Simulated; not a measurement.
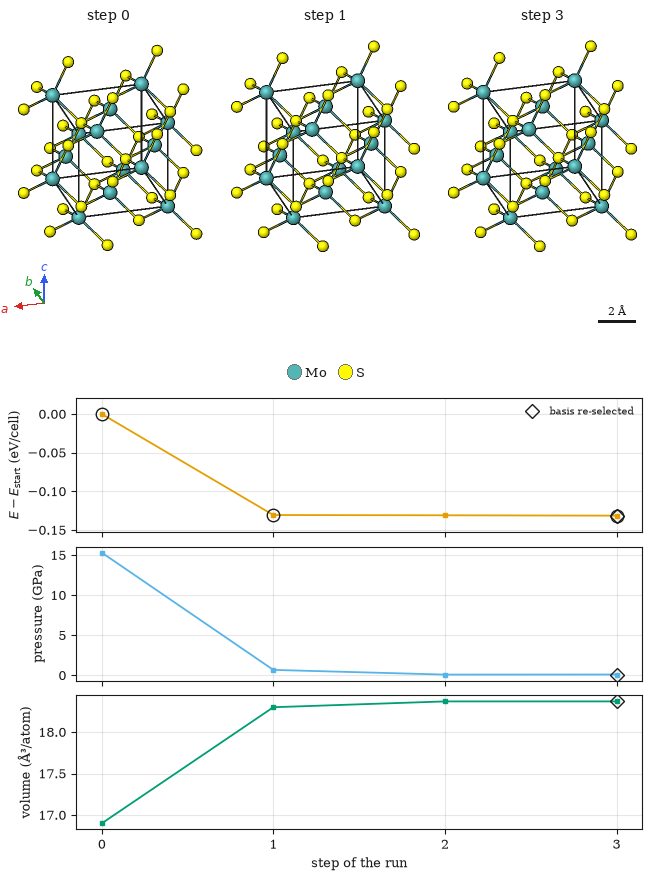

Frames of a relaxation of a crystal of MoS (built on the zinc blende type) (coarse preliminary run), marked on the history of the run. Style: ball-and-stick. Shown: the conventional cell (4 times the calculation's cell), from a free direction. Lengths and directions refer to the drawn axes.

Method: DFT PBEsol, scalar-relativistic, plane waves, PAW. Set-up: plane-wave cutoff 420 eV; k-point mesh 6 × 6 × 6; occupations gaussian; smearing width 0.1 eV; no spin polarisation; cell and atoms relaxed; force threshold 0.05 eV/Å; at most 80 steps.

Describe the path.

The energy falls by 0.131 eV per cell of the calculation in 2 accepted moves (3 points after the start). All forces vanish by symmetry, so only the cell relaxes. The pressure goes from 15.31 to 0.10 GPa. At 1 point the geometry stayed and the basis and grid were re-selected for the new cell (energy shift of 0.5 meV per cell of the calculation at most each time). No atom moves by more than 0.005 Å relative to the cell. The drawn cell changes as follows: a = b = c 5.132 → 5.277 Å (+2.8 %); the volume changes by +8.7 %. Among the contacts that change: Mo–S 2.222 → 2.285 Å. The space group stays F-43m (No. 216). Cost: 4.1 s on 1 thread of Arm Neoverse V1, with other jobs on the host, peak memory 0.27 GiB. Energy changes below include the shifts from bases selected anew. From step 0 to 1: volume +8.3 %, energy −0.131 eV per cell of the calculation. From step 1 to 3: volume +0.4 %, energy −0.8 meV per cell of the calculation.

```tsv
step	E − E(0), meV/atom	pressure, GPa	volume, Å³/atom	note
0	0.00	15.31	16.899	
1	-65.30	0.67	18.300	
2	-65.46	0.09	18.370	
3	-65.69	0.10	18.370	same geometry, new basis
```
